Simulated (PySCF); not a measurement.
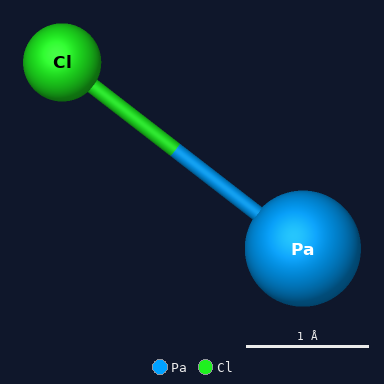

A diatomic species, drawn at its r2SCAN/ANO-RCC-VDZP (UKS) bond length. State: neutral, triplet. Singly occupied orbitals: φ↑ σ↑. Program: PySCF 2.14.0; spin-free X2C-1e, Gaussian nucleus.

Give the equilibrium distance, the harmonic wavenumber and the dissociation energy to ground-configuration atoms with MP2/ANO-RCC-VDZP (UHF); PBE0/ANO-RCC-VDZP (UKS); TPSS/ANO-RCC-VDZP (UKS); r2SCAN/ANO-RCC-VDZP (UKS).

The species is PaCl.

```json
{"level": "MP2/ANO-RCC-VDZP (UHF)", "r_e (Å)": "2.504", "ω_e (cm⁻¹)": "351", "D_e (eV)": "5.62"}
{"level": "PBE0/ANO-RCC-VDZP (UKS)", "r_e (Å)": "2.518", "ω_e (cm⁻¹)": "331", "D_e (eV)": "5.36"}
{"level": "TPSS/ANO-RCC-VDZP (UKS)", "r_e (Å)": "2.524", "ω_e (cm⁻¹)": "330", "D_e (eV)": "5.41"}
{"level": "r2SCAN/ANO-RCC-VDZP (UKS)", "r_e (Å)": "2.521", "ω_e (cm⁻¹)": "333", "D_e (eV)": "5.29"}
```
